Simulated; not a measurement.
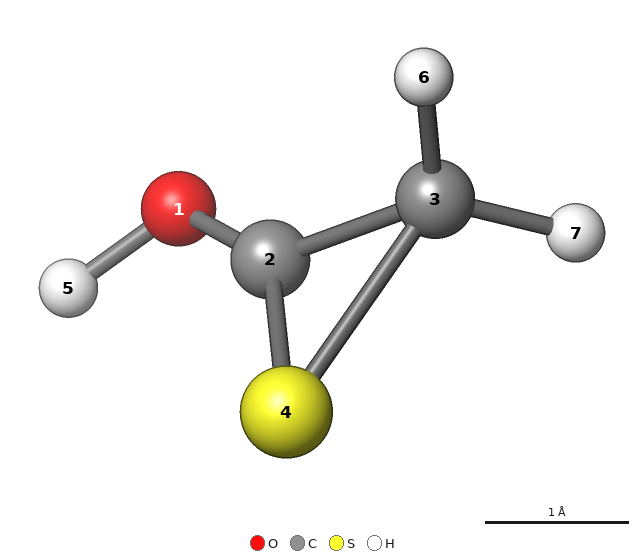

Orthographic view with a scale bar. The species has charge +1 and is a spin singlet. The computed structure is the end point of a PBE0-D4/def2-TZVP optimisation. No frequency run is at hand to confirm it as a minimum.

Write Cartesian coordinates in Å in the frame of the picture: x to the right, y up, z towards the viewer, origin at the mean of the atomic positions.

```xyz
7
C2H3OS
O   -0.99   0.22  -1.23
C   -0.35  -0.14  -0.21
C    0.81   0.29   0.53
S   -0.23  -1.21   1.02
H   -1.77  -0.34  -1.44
H    0.73   1.14   1.19
H    1.80   0.05   0.14
```

Cost: the PBE0-D4/def2-TZVP run behind this (7 atoms in its input) took 18 s of wall time on 2 threads of Arm Neoverse V2. The host was shared, and the program was a development build.
